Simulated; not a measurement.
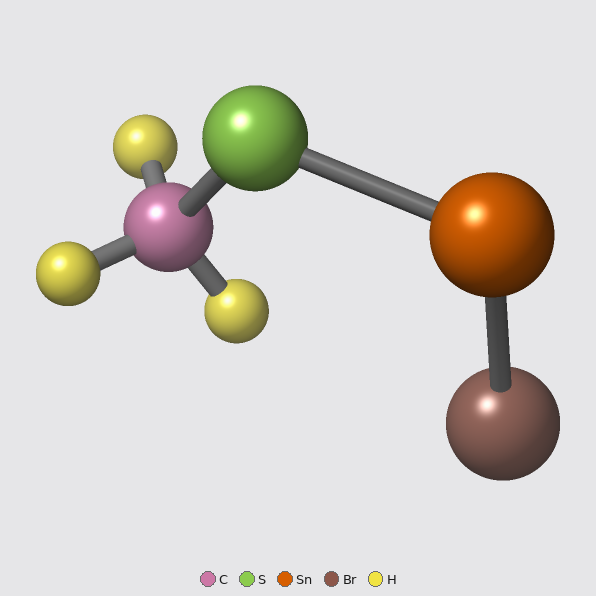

The structure as it stands in the input.

Input file:

```yaml
crystal:
  periodic: [false, false, false]
  atoms:
    - {symbol: C, position_ang: [0.313635, 0.939400, -0.043718]}
    - {symbol: S, position_ang: [0.165716, -0.137039, -1.492203]}
    - {symbol: Sn, position_ang: [-0.611636, -2.330351, -0.865610]}
    - {symbol: Br, position_ang: [-0.848406, -2.031953, 1.646558]}
    - {symbol: H, position_ang: [0.049885, 0.410076, 0.870992]}
    - {symbol: H, position_ang: [-0.351219, 1.791877, -0.179594]}
    - {symbol: H, position_ang: [1.343427, 1.290091, 0.017877]}
basis:
  gaussian: {orbitals: def2-SVP}
hamiltonian: {xc: {name: BLYP}, dispersion: d4}
md: {timestep: 0.5 fs, n_steps: 30, ensemble: nvt_langevin, temperature: 1000, initial_velocities: maxwell_boltzmann, friction: 0.01, seed: 652}
```

Command:

```sh
dft run in.yaml --threads 4 --pin off --events-out ev --progress --plain --max-ram 10444MiB
```

Output (its end):

```
mean field -87787.18698193 eV, -3226.1196172933 hartree, gradient 1.2e-5 eV, S^2 0.000000; 1 other end points of the search recorded, 0 dependent functions left out
the calculation of the forces begins
reference -87787.18730640 eV, -3226.1196292174 hartree; 41, 41 occupied and 64, 64 virtual orbitals, 1173 factors
md step    30: t =    15.00 fs  T =   854.0 K  F+E_penalty+E_count = -87787.67794319 eV  E_kin = 0.772705 eV  (30 SCF iters, 3 dispersion substeps)
Total energy: -87787.67826766 eV, -3226.1376717109 hartree
Atom 0 at     0.349505     0.931543    -0.032224 Å, force     0.829094     1.612732    -0.731128 eV/Å
Atom 1 at     0.205151    -0.177815    -1.426216 Å, force     0.664724     0.074225    -1.684316 eV/Å
Atom 2 at    -0.627836    -2.353222    -0.858192 Å, force    -0.229283    -0.924686    -0.527605 eV/Å
Atom 3 at    -0.869942    -1.990596     1.630009 Å, force    -0.123986     0.027558     0.929037 eV/Å
Atom 4 at     0.159197     0.351709     0.843778 Å, force     0.132366    -0.266346     1.460065 eV/Å
Atom 5 at    -0.470066     1.632619    -0.206720 Å, force    -0.332209     0.510391     0.351822 eV/Å
Atom 6 at     1.322975     1.551312    -0.059697 Å, force    -0.940706    -1.033874     0.202125 eV/Å
Dipole moment:     0.014795     0.029767    -0.194602 e Å
```

The calculation finished and met its thresholds.

Cost: the calculation behind this (7 atoms in its input) took 29 s on 4 threads of Intel Xeon Platinum 8488C. The host was shared, and the program was a development build.
